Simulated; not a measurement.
# LaS (Fm-3m): melt, quench and glass, part 3 of 4

Aim: pack the atoms of LaS (Fm-3m) at random at 1.22 times the crystal's volume, melt them at 2200 K, quench, and relax to a glass.

DFT PBE, scalar-relativistic, plane waves, PAW. Earlier steps stand in the parts before.

### Step 13. Relaxing the quenched cell, volume free

Input file input.yaml:

```yaml
crystal:
  lattice:
    - [9.0659810073, 0.0, 0.0]
    - [0.0, 9.0659810073, 0.0]
    - [0.0, 0.0, 9.0659810073]
  atoms:
    - { symbol: La, position: [0.9159672118, 0.6604822325, 0.7381923075] }
    - { symbol: La, position: [0.1919814764, 0.4888292552, 0.6131919332] }
    - { symbol: La, position: [0.0592053455, 0.2384957151, 0.0887411955] }
    - { symbol: La, position: [0.1050829801, 0.7402886276, 0.3271940734] }
    - { symbol: La, position: [0.4169920261, 0.0376724981, 0.9726260609] }
    - { symbol: La, position: [0.8096625372, 0.028508629, 0.8509968497] }
    - { symbol: La, position: [0.7971364342, 0.2519627371, 0.5268730661] }
    - { symbol: La, position: [0.7574605846, 0.8313527511, 0.2138812256] }
    - { symbol: La, position: [0.2743234745, 0.1130686964, 0.5275239872] }
    - { symbol: La, position: [0.4576403797, 0.5862544457, 0.8607426383] }
    - { symbol: La, position: [0.6594798691, 0.4231170639, 0.1587936474] }
    - { symbol: La, position: [0.5101095641, 0.6820828259, 0.468421435] }
    - { symbol: S, position: [0.2557208644, 0.0258999427, 0.2416532298] }
    - { symbol: S, position: [0.7531071271, 0.4038947428, 0.8464807884] }
    - { symbol: S, position: [0.077138423, 0.3331164236, 0.3797198723] }
    - { symbol: S, position: [0.5482121261, 0.0696479029, 0.7036222648] }
    - { symbol: S, position: [0.2766211615, 0.8029290531, 0.6746262663] }
    - { symbol: S, position: [0.0158814386, 0.7808165723, 0.0297194317] }
    - { symbol: S, position: [0.4773056474, 0.3652179589, 0.5024942438] }
    - { symbol: S, position: [0.8070261808, 0.5819737821, 0.4167677666] }
    - { symbol: S, position: [0.9049149613, 0.9436030099, 0.5540705174] }
    - { symbol: S, position: [0.458265901, 0.7220029197, 0.1459074643] }
    - { symbol: S, position: [0.3499923214, 0.3457552776, 0.0087210403] }
    - { symbol: S, position: [0.7212429433, 0.129204796, 0.1587593468] }
basis:
  ecutwfc: 420
kpoints:
  mp_grid: { grid: [1, 1, 1] }
hamiltonian:
  xc: pbe
scf:
  occupations: { method: gaussian, width: 0.05 }
output:
  forces: true
  stress: true
  eigenvalues: true
relax:
  adjacent_minimum: "off"
  f_tol: 0.05
  max_steps: 45
  cell: { stress_tol: 0.3, fix: [shape] }
```

The run is started by

```bash
> dft run input.yaml --threads 8 --pin off --max-ram 14336MiB --backend cpu --events-out ev --progress --plain --runs-dir out
```

Log (excerpt; [...] marks lines left out):

```text
Warning: RAYON_NUM_THREADS=8 ignored (pool sized by the plan → 8); use --threads N
[...]
Pseudopotentials: kind: paw
Pseudopotential: La, paw, valence charge 11, recommended cutoff 420 eV (normal), La.paw
Pseudopotential: S, paw, valence charge 6, recommended cutoff 420 eV (normal), S.paw
Functional definition: PBE
[...]
Crystal: 24 atoms, lattice volume = 745.151 Å³
[...]
relax step  17: F+E_penalty+E_count = -85869.29809107 eV  Δ(F+E_penalty+E_count) = -2.648e-1 eV  max|allowed force component| = 6.418e-1 eV/Å  Δτ_max = 0.1975 Å  P = +0.406 GPa  Ω = 652.891 Å³  energy of the carried Pulay correction = +2.220e-3 eV  fix = [alpha, beta, gamma, b/a, c/a]  [...]
relax step  18: F+E_penalty+E_count = -85869.59153190 eV  Δ(F+E_penalty+E_count) = -2.934e-1 eV  max|allowed force component| = 3.203e-1 eV/Å  Δτ_max = 0.2000 Å  P = -0.165 GPa  Ω = 660.436 Å³  energy of the carried Pulay correction = +2.027e-3 eV  fix = [alpha, beta, gamma, b/a, c/a]  [...]
```

### Step 14. The output, continued: the quenched cell relaxed, volume free

Output, continued:

```text
relax step  19: F+E_penalty+E_count = -85869.65284167 eV  Δ(F+E_penalty+E_count) = -6.131e-2 eV  max|allowed force component| = 4.162e-1 eV/Å  Δτ_max = 0.1992 Å  P = -0.662 GPa  Ω = 665.741 Å³  energy of the carried Pulay correction = +1.893e-3 eV  fix = [alpha, beta, gamma, b/a, c/a]  reactions: b/a -0.741, c/a -0.544 GPa; alpha +0.355, beta +0.516, gamma -0.017 GPa/rad  (9 SCF iters, dr2 threshold 2.40e-6 eV, accepted)
relax step  20: F+E_penalty+E_count = -85869.89232298 eV  Δ(F+E_penalty+E_count) = -2.395e-1 eV  max|allowed force component| = 2.845e-1 eV/Å  Δτ_max = 0.1951 Å  P = -0.323 GPa  Ω = 662.869 Å³  energy of the carried Pulay correction = +1.966e-3 eV  fix = [alpha, beta, gamma, b/a, c/a]  reactions: b/a -0.796, c/a -0.621 GPa; alpha +0.269, beta +0.698, gamma -0.153 GPa/rad  (9 SCF iters, dr2 threshold 2.40e-6 eV, accepted)
relax step  21: F+E_penalty+E_count = -85870.11947122 eV  Δ(F+E_penalty+E_count) = -2.271e-1 eV  max|allowed force component| = 3.692e-1 eV/Å  Δτ_max = 0.1951 Å  P = +0.114 GPa  Ω = 656.338 Å³  energy of the carried Pulay correction = +2.132e-3 eV  fix = [alpha, beta, gamma, b/a, c/a]  reactions: b/a -0.855, c/a -0.514 GPa; alpha +0.151, beta +0.841, gamma -0.280 GPa/rad  (9 SCF iters, dr2 threshold 2.40e-6 eV, accepted)
relax step  22: F+E_penalty+E_count = -85870.34941955 eV  Δ(F+E_penalty+E_count) = -2.299e-1 eV  max|allowed force component| = 3.169e-1 eV/Å  Δτ_max = 0.1948 Å  P = +0.053 GPa  Ω = 654.733 Å³  energy of the carried Pulay correction = +2.173e-3 eV  fix = [alpha, beta, gamma, b/a, c/a]  reactions: b/a -0.913, c/a -0.381 GPa; alpha +0.113, beta +1.000, gamma -0.541 GPa/rad  (9 SCF iters, dr2 threshold 2.40e-6 eV, accepted)
relax step  23: F+E_penalty+E_count = -85870.53579893 eV  Δ(F+E_penalty+E_count) = -1.864e-1 eV  max|allowed force component| = 2.725e-1 eV/Å  Δτ_max = 0.1962 Å  P = +0.059 GPa  Ω = 651.832 Å³  energy of the carried Pulay correction = +2.247e-3 eV  fix = [alpha, beta, gamma, b/a, c/a]  reactions: b/a -1.041, c/a -0.167 GPa; alpha +0.152, beta +0.963, gamma -0.741 GPa/rad  (9 SCF iters, dr2 threshold 2.40e-6 eV, accepted)
relax step  24: F+E_penalty+E_count = -85870.65178655 eV  Δ(F+E_penalty+E_count) = -1.160e-1 eV  max|allowed force component| = 2.575e-1 eV/Å  Δτ_max = 0.2000 Å  P = +0.042 GPa  Ω = 649.072 Å³  energy of the carried Pulay correction = +2.318e-3 eV  fix = [alpha, beta, gamma, b/a, c/a]  reactions: b/a -1.118, c/a -0.072 GPa; alpha +0.106, beta +0.898, gamma -0.855 GPa/rad  (8 SCF iters, dr2 threshold 2.40e-6 eV, accepted)
relax step  25: F+E_penalty+E_count = -85870.74041033 eV  Δ(F+E_penalty+E_count) = -8.862e-2 eV  max|allowed force component| = 1.416e-1 eV/Å  Δτ_max = 0.1949 Å  P = +0.088 GPa  Ω = 646.914 Å³  energy of the carried Pulay correction = +2.374e-3 eV  fix = [alpha, beta, gamma, b/a, c/a]  reactions: b/a -1.167, c/a -0.084 GPa; alpha +0.077, beta +0.751, gamma -0.837 GPa/rad  (8 SCF iters, dr2 threshold 2.40e-6 eV, accepted)
relax step  26: F+E_penalty+E_count = -85870.75491355 eV  Δ(F+E_penalty+E_count) = -1.450e-2 eV  max|allowed force component| = 3.292e-1 eV/Å  Δτ_max = 0.2000 Å  P = +0.001 GPa  Ω = 649.535 Å³  energy of the carried Pulay correction = +2.306e-3 eV  fix = [alpha, beta, gamma, b/a, c/a]  reactions: b/a -1.340, c/a +0.052 GPa; alpha +0.027, beta +0.556, gamma -0.690 GPa/rad  (10 SCF iters, dr2 threshold 1.25e-6 eV, accepted)
relax step  27: F+E_penalty+E_count = -85870.79313747 eV  Δ(F+E_penalty+E_count) = -3.822e-2 eV  max|allowed force component| = 1.591e-1 eV/Å  Δτ_max = 0.0802 Å  P = -0.031 GPa  Ω = 649.497 Å³  energy of the carried Pulay correction = +2.307e-3 eV  fix = [alpha, beta, gamma, b/a, c/a]  reactions: b/a -1.315, c/a -0.055 GPa; alpha +0.023, beta +0.519, gamma -0.611 GPa/rad  (8 SCF iters, dr2 threshold 2.40e-6 eV, accepted)
relax step  28: F+E_penalty+E_count = -85870.79414628 eV  Δ(F+E_penalty+E_count) = -1.009e-3 eV  max|allowed force component| = 1.984e-1 eV/Å  Δτ_max = 0.0928 Å  P = -0.124 GPa  Ω = 651.098 Å³  energy of the carried Pulay correction = +2.266e-3 eV  fix = [alpha, beta, gamma, b/a, c/a]  reactions: b/a -1.315, c/a -0.078 GPa; alpha +0.067, beta +0.456, gamma -0.673 GPa/rad  (8 SCF iters, dr2 threshold 1.58e-6 eV, accepted)
relax step  29: F+E_penalty+E_count = -85870.76355583 eV  Δ(F+E_penalty+E_count) = +3.059e-2 eV  max|allowed force component| = 3.690e-1 eV/Å  Δτ_max = 0.2000 Å  P = +0.248 GPa  Ω = 648.469 Å³  energy of the carried Pulay correction = +2.334e-3 eV  fix = [alpha, beta, gamma, b/a, c/a]  (10 SCF iters, dr2 threshold 2.40e-6 eV, rejected (line search))
relax step  30: F+E_penalty+E_count = -85870.82892300 eV  Δ(F+E_penalty+E_count) = -3.478e-2 eV  max|allowed force component| = 6.727e-2 eV/Å  Δτ_max = 0.0966 Å  P = -0.014 GPa  Ω = 650.186 Å³  energy of the carried Pulay correction = +2.289e-3 eV  fix = [alpha, beta, gamma, b/a, c/a]  reactions: b/a -1.398, c/a -0.019 GPa; alpha +0.033, beta +0.377, gamma -0.620 GPa/rad  (12 SCF iters, accepted)
relax step  31: F+E_penalty+E_count = -85870.83637124 eV  Δ(F+E_penalty+E_count) = -7.448e-3 eV  max|allowed force component| = 1.014e-1 eV/Å  Δτ_max = 0.0982 Å  P = +0.039 GPa  Ω = 650.473 Å³  energy of the carried Pulay correction = +2.282e-3 eV  fix = [alpha, beta, gamma, b/a, c/a]  reactions: b/a -1.405, c/a -0.000 GPa; alpha -0.003, beta +0.269, gamma -0.516 GPa/rad  (9 SCF iters, dr2 threshold 2.83e-7 eV, accepted)
relax step  32: F+E_penalty+E_count = -85870.78347733 eV  Δ(F+E_penalty+E_count) = +5.289e-2 eV  max|allowed force component| = 2.763e-1 eV/Å  Δτ_max = 0.1500 Å  P = +0.024 GPa  Ω = 649.472 Å³  energy of the carried Pulay correction = +2.308e-3 eV  fix = [alpha, beta, gamma, b/a, c/a]  (9 SCF iters, dr2 threshold 6.43e-7 eV, rejected (line search))
relax step  33: F+E_penalty+E_count = -85870.84898087 eV  Δ(F+E_penalty+E_count) = -1.261e-2 eV  max|allowed force component| = 6.866e-2 eV/Å  Δτ_max = 0.0742 Å  P = +0.007 GPa  Ω = 650.383 Å³  energy of the carried Pulay correction = +2.284e-3 eV  fix = [alpha, beta, gamma, b/a, c/a]  reactions: b/a -1.334, c/a -0.070 GPa; alpha +0.018, beta +0.280, gamma -0.489 GPa/rad  (12 SCF iters, accepted)
relax step  34: F+E_penalty+E_count = -85870.84266662 eV  Δ(F+E_penalty+E_count) = +6.314e-3 eV  max|allowed force component| = 2.456e-1 eV/Å  Δτ_max = 0.0750 Å  P = -0.035 GPa  Ω = 651.084 Å³  energy of the carried Pulay correction = +2.266e-3 eV  fix = [alpha, beta, gamma, b/a, c/a]  (9 SCF iters, dr2 threshold 2.95e-7 eV, rejected (line search))
relax step  35: F+E_penalty+E_count = -85870.85475698 eV  Δ(F+E_penalty+E_count) = -5.776e-3 eV  max|allowed force component| = 2.874e-2 eV/Å  Δτ_max = 0.0362 Å  P = +0.000 GPa  Ω = 650.614 Å³  energy of the carried Pulay correction = +2.278e-3 eV  fix = [alpha, beta, gamma, b/a, c/a]  reactions: b/a -1.271, c/a -0.092 GPa; alpha -0.022, beta +0.273, gamma -0.456 GPa/rad  (10 SCF iters, accepted)
Basis set: ecut = 420 eV, 12797 PW (Γ), exchange–correlation on 120×120×120 points (8 copies of the dense FFT grid, shifted against one another)
Initial wavefunctions: pseudopotential atomic-orbital guess (no wavefunctions were taken with the density)
iter 1 solved again at ethr=1.68e-6 eV; its pass at ethr=3.10e-3 eV (dr2=3.43e-3 eV) is discarded
SCF iter   1: F=—  HF=-85870.851768 eV  |F-HF|=—  |Δ(HF+E_count)|=         —  Δρ=5.11e-5  dr2=2.07e-6  ethr=1.68e-6  ⟨swp⟩=4.0  Hψ=889  notcnv=0
eigensolver tolerance schedule: the retry pair's looser diagonalisation over-reported the residual by 1658.31 of it (diagonalisation noise at 8.91 of the residual, at the tolerance the schedule requests for it); recorded, not acted on — ethr = c·dr2/N_el stays at c = 1.0e-1
preconditioner: auto → Resta (q_TF=auto, 2.249 Å⁻¹)  ε∞=4.1  [insulator: Δε(μ)=0.337 eV  Ē_g=11.030 eV  σ=0.050 eV  W_gap=1.00  n_scr=122 (ndim 8)  ℏωp=19.5 eV  f_vac=0.004  D(μ)=0.00/eV (n_scr^D=0)  ε∞_Penn≈4.1]
SCF iter   2: F=—  HF=-85870.852051 eV  |F-HF|=—  |Δ(HF+E_count)|=   2.83e-4  Δρ=2.77e-5  dr2=7.07e-7  ethr=1.01e-9  ⟨swp⟩=3.0  Hψ=330  notcnv=0
SCF iter   3: F=—  HF=-85870.852054 eV  |F-HF|=—  |Δ(HF+E_count)|=   3.05e-6  Δρ=5.15e-6  dr2=1.05e-6  ethr=3.47e-10  ⟨swp⟩=2.0  Hψ=228  notcnv=0
SCF iter   4: F=—  HF=-85870.852054 eV  |F-HF|=—  |Δ(HF+E_count)|=   9.60e-8  Δρ=1.04e-6  dr2=1.38e-8  ethr=3.47e-10  ⟨swp⟩=3.0  Hψ=183  notcnv=0
SCF iter   5: F=-85870.852054 eV  HF=-85870.852054 eV  |F-HF|=1.19e-9  |Δ(HF+E_count)|=   1.03e-9  Δρ=4.93e-7  dr2=2.33e-9  ethr=4.24e-12  ⟨swp⟩=14.0  Hψ=572  notcnv=0
SCF 36 converged in 5 iterations: F = -85870.852054 eV  dr2 = 2.33e-9
relax step  36: F+E_penalty+E_count = -85870.85205392 eV  Δ(F+E_penalty+E_count) = +2.703e-3 eV  max|allowed force component| = 2.871e-2 eV/Å  Δτ_max = 0.0000 Å  P = +0.003 GPa  Ω = 650.614 Å³  fix = [alpha, beta, gamma, b/a, c/a]  reactions: b/a -1.271, c/a -0.092 GPa; alpha -0.022, beta +0.273, gamma -0.456 GPa/rad  stress off target by 3.07e-3 GPa on what of the cell is left free  SCF on the basis re-selected at this cell (its energy is not comparable with the rows above)  (5 SCF iters)
basis re-selected at this cell: Δ(F+E_penalty+E_count) = +2.703e-3 eV, ΔP = +0.003 GPa vs the last step (what re-selecting the basis moved, of the pressure what is left beyond the Pulay correction that the steps carried, after the strain that the cell walked since its last selection, with what the two solves' SCF thresholds leave and, on support functions, any second-order correction that the steps lacked; it is no measure of the basis error at this ecutwfc). The dense FFT grid was sized anew with the basis: this SCF ran on 60×60×60 points, the steps before it on 64×64×64, so part of this shift can come from that change (see relax.cell in the input reference). This SCF's stress stands 3.07e-3 GPa from its target on what of the cell is left free (relax.cell.stress_tol is 3.00e-1 GPa) and its largest allowed force component is 2.87e-2 eV/Å (relax.f_tol is 5.00e-2 eV/Å): within both
SCF converged after 5 iterations
Free energy (F): -85870.852054 eV
Harris-Foulkes:  -85870.852054 eV  (|F-HF|=1.19e-9)
Internal energy: -85870.852053 eV  (E = F + TS)
E sigma→0 (E₀):  -85870.852053 eV
Entropy (-TS):   -0.000001 eV (-0.000 meV/atom)
Fermi energy:    10.496654 eV
--- Per-component energies (eV) ---
  E_band       = -464.711655
  E_kinetic    = 3603.963919
  E_local      = -5603.426484  (includes V_loc(G=0)·N_el)
  E_nonlocal   = 1488.044476
  E_hartree    = 1854.874912
  E_xc         = -2849.594739
  E_vxc        = -2836.638161  (∫ρ·V_xc dr)
  E_paw        = -72204.570630  (= ΣΔE_a)
  E_vpaw       = -826.405722  (= ΣTr[D̂ρ^β])
  E_aug_tail   = 0.000018  (compensation charges beyond the density's cutoff)
  E_ewald      = -12160.143525
  E_smearing   = -0.000001  (= −TS)
  E_closure    = 0.000000  (closes the sum)
  Σ components = -85870.852054   (vs F -85870.852054, Δ=0.00e0)
--- Forces (eV/Å), atoms counted from 1 ---
  atom   1  La     0.01152842     0.01004165    -0.01888279
  atom   2  La    -0.00060982    -0.00917781     0.00372682
  atom   3  La     0.00687535    -0.00166073     0.00472992
  atom   4  La     0.00477852     0.00395283    -0.00091792
  atom   5  La    -0.00302188    -0.01876610     0.01524243
  atom   6  La     0.00416655    -0.01023455    -0.00413080
  atom   7  La     0.00545633     0.00130015     0.00165940
  atom   8  La     0.00770080     0.00884013    -0.00638335
  atom   9  La    -0.01281380    -0.00086424     0.00226410
  atom  10  La    -0.01822832    -0.00269026    -0.00496246
  atom  11  La    -0.00248465     0.00669730     0.00378312
  atom  12  La     0.00402238     0.00050751     0.02870939
  atom  13  S     -0.00330930     0.00740398    -0.00998878
  atom  14  S      0.00571715     0.00328502    -0.00305715
  atom  15  S     -0.00164544     0.00515439    -0.00389250
  atom  16  S      0.00124869     0.00266488    -0.01495756
  atom  17  S      0.00460794     0.01140419     0.00168692
  atom  18  S     -0.00611641    -0.00911452    -0.00226747
  atom  19  S     -0.00030052     0.00785084     0.00475255
  atom  20  S     -0.00356441    -0.01988989     0.00547241
  atom  21  S      0.00236197    -0.00379295    -0.00160953
  atom  22  S     -0.00706552     0.00225515    -0.00373601
  atom  23  S      0.00359022     0.00584565     0.00302771
  atom  24  S     -0.00288592    -0.00102212    -0.00026707
  max |Σ_I F_I| component: 9.50e-6 eV/Å
--- Stress (GPa, compression-positive) ---
        1.366495       0.455713      -0.272809
        0.455713      -1.268005       0.022447
       -0.272809       0.022447      -0.089286
  P = ⅓ Tr σ = 0.0031 GPa (0.031 kbar)
--- Band table (eV) ---
  k-point 0: bands = ["-22.8570", "-22.7381", "-22.7270", "-22.7138", "-22.6256", "-22.5889", "-22.5694", "-22.5273", "-22.5148", "-22.4512", "-22.3998", "-22.2386", "-7.2455", "-7.1398", "-7.1171", "-7.0583", "-7.0053", "-6.9549", "-6.9301", "-6.8913", "-6.8606", "-6.8369", "-6.7610", "-6.7522", "-6.5995", "-6.5817", "-6.5336", "-6.5118", "-6.4644", "-6.4415", "-6.4282", "-6.3939", "-6.3756", "-6.3373", "-6.3102", "-6.2897", "-6.2531", "-6.2346", "-6.2009", "-6.1582", "-6.1256", "-6.0940", "-6.0489", "-6.0148", "-6.0040", "-5.9571", "-5.9347", "-5.8056", "-3.0649", "-2.4853", "-2.4248", "-2.3077", "-2.2804", "-2.1776", "-2.1600", "-2.0576", "-2.0147", "-1.9705", "-1.9197", "-1.8474", "5.3610", "5.4710", "5.5852", "5.6569", "5.7376", "5.8270", "5.8627", "5.8877", "5.9313", "6.0484", "6.1182", "6.2151", "6.3033", "6.3358", "6.3904", "6.4353", "6.4788", "6.6217", "6.6310", "6.6874", "6.7358", "6.8126", "6.9052", "6.9621", "7.0651", "7.0731", "7.2620", "7.3374", "7.3903", "7.4861", "7.5139", "7.6162", "7.7223", "7.7917", "8.0231", "8.1297", "9.5003", "9.5927", "9.8972", "10.0262", "10.1989", "10.3306", "10.6671", "10.6683", "10.9905", "11.0687", "11.1336", "11.1755", "11.2912", "11.3539", "11.4248", "11.4550", "11.5355", "11.5577", "11.5771", "11.5940", "11.6595", "11.6655", "11.7161", "11.7212", "11.7503", "11.7695", "11.7912", "11.8023", "11.8172", "11.8216"]
--- Relaxed structure (35 steps of the walk, 32 accepted, 1 SCFs on fresh bases) ---
  F+E_penalty+E_count = -85870.85205392 eV   max|allowed force component| = 2.871e-2 eV/Å   (the final SCF, on the basis selected at the relaxed cell)
  cell:  # Å, volume = 650.6136 Å³
    - [8.665115995145966, -1.172771519578522e-111, -6.756135447374006e-113]
    - [-1.172771519578522e-111, 8.665115995145966, -1.5255485768085066e-111]
    - [-6.756135447374006e-113, -1.5255485768085066e-111, 8.665115995145966]
  atoms:
    - { symbol: La, position: [0.9161116559176793, 0.7341698462019797, 0.7443271790564572] }
    - { symbol: La, position: [0.24746190168930124, 0.3898024677565205, 0.6869911560153599] }
    - { symbol: La, position: [0.082194042215733, 0.20917719361145717, 0.06776151699996184] }
    - { symbol: La, position: [0.1554190585522515, 0.6829148033697557, 0.28079193699192356] }
    - { symbol: La, position: [0.3274516602513332, -0.14955167628085866, 0.9143562724457084] }
    - { symbol: La, position: [0.6553387566893467, 0.16816355285370957, 0.8338512864418547] }
    - { symbol: La, position: [0.8474067683163515, 0.3451535610137106, 0.47911423389755703] }
    - { symbol: La, position: [0.7251997991213618, 0.8846106344131753, 0.19586478361442228] }
    - { symbol: La, position: [0.13657105686883944, 0.023287160094305596, 0.4966758548547244] }
    - { symbol: La, position: [0.6276517180223344, 0.5410956182063752, 0.8996942085408032] }
    - { symbol: La, position: [0.4660670868440173, 0.31015283393725285, 0.28074823031751406] }
    - { symbol: La, position: [0.5434014546778593, 0.7752134470397711, 0.540439333087003] }
    - { symbol: S, position: [0.32196883993599124, 0.0010550065054800955, 0.2180596845784264] }
    - { symbol: S, position: [0.9269580938879179, 0.38614431884905037, 0.8131825342564903] }
    - { symbol: S, position: [0.15013510525171317, 0.3476689316801178, 0.36465527420202387] }
    - { symbol: S, position: [0.40417706627397626, 0.06350309868468619, 0.660221629747854] }
    - { symbol: S, position: [0.2180798482998426, 0.715880487304297, 0.6190073317924217] }
    - { symbol: S, position: [0.008807185166834638, 0.872700431577911, 0.029294672276085558] }
    - { symbol: S, position: [0.5577516766459337, 0.42782145401711696, 0.5889766788158789] }
    - { symbol: S, position: [0.8495554759300441, 0.6659949017620183, 0.39557635822311266] }
    - { symbol: S, position: [0.810952949586517, 1.0141541842536466, 0.5805712763775189] }
    - { symbol: S, position: [0.482484048805576, 0.6480577426195653, 0.18582557996333213] }
    - { symbol: S, position: [0.37816053398642396, 0.3144694536947801, -0.03199422409987368] }
    - { symbol: S, position: [0.761165196262821, 0.21453840603417582, 0.16572786390343996] }
```

Run time: 83 s. Hardware: 8 threads of Arm Neoverse V1, shared host; peak memory 0.78 GiB.

Relaxation path, one in 2:

| step | energy from step 1 (eV/cell) | largest force component (eV/Å) | pressure (GPa) | volume (Å³) |
| --- | --- | --- | --- | --- |
| 1 | 0.0000 | 0.8924 | -2.87 | 745.15 |
| 3 | -2.0502 | 0.5980 | 0.52 | 684.05 |
| 5 | -2.7968 | 0.3149 | 0.06 | 678.20 |
| 7 | -3.5229 | 0.4045 | -0.05 | 672.39 |
| 9 | -4.1654 | 0.3965 | 0.04 | 667.24 |
| 11 | -4.8607 | 0.3599 | -0.01 | 663.69 |
| 13 | -5.5498 | 0.6746 | -0.04 | 660.59 |
| 15 | -6.3941 | 0.5124 | 0.00 | 656.13 |
| 17 | -7.0160 | 0.6418 | 0.41 | 652.89 |
| 19 | -7.3707 | 0.4162 | -0.66 | 665.74 |
| 21 | -7.8374 | 0.3692 | 0.11 | 656.34 |
| 23 | -8.2537 | 0.2725 | 0.06 | 651.83 |
| 25 | -8.4583 | 0.1416 | 0.09 | 646.91 |
| 27 | -8.5110 | 0.1591 | -0.03 | 649.50 |
| 29x | -8.4815 | 0.3690 | 0.25 | 648.47 |
| 31 | -8.5543 | 0.1014 | 0.04 | 650.47 |
| 33 | -8.5669 | 0.0687 | 0.01 | 650.38 |
| 35 | -8.5727 | 0.0287 | 0.00 | 650.61 |
| 36 | -8.5700 | 0.0287 | 0.00 | 650.61 |

Step 1 is the start. Step 36 repeats the geometry before on a plane-wave basis chosen anew for that cell, so the energy can jump there without any move; the table keeps such jumps. 3 steps were tried and not accepted (marked x).

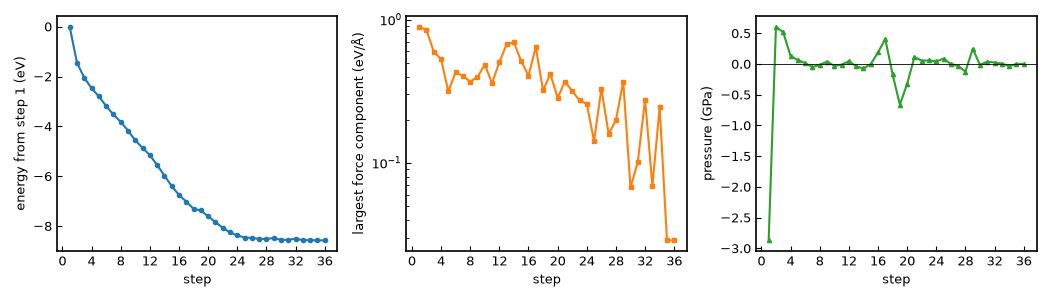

Energy, largest force and pressure along the relaxation.

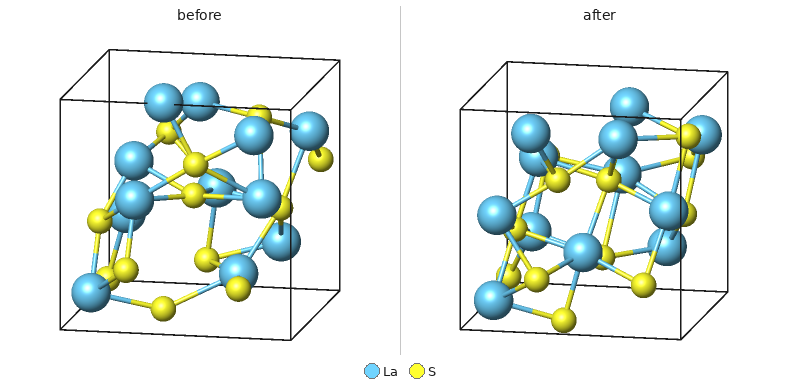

The structure before (left) and after (right), drawn at the same scale. Each atom of the cell is drawn once.

| input's cell | before | after | change |
| --- | --- | --- | --- |
| a (Å) | 9.066 | 8.665 | -4.4 % |
| b (Å) | 9.066 | 8.665 | -4.4 % |
| c (Å) | 9.066 | 8.665 | -4.4 % |
| volume (Å³/atom) | 31.05 | 27.11 | -12.7 % |

The atom that moved most is La11, by 2.21 Å, apart from the change of the cell.

(Part 3 of 4 ends here.)
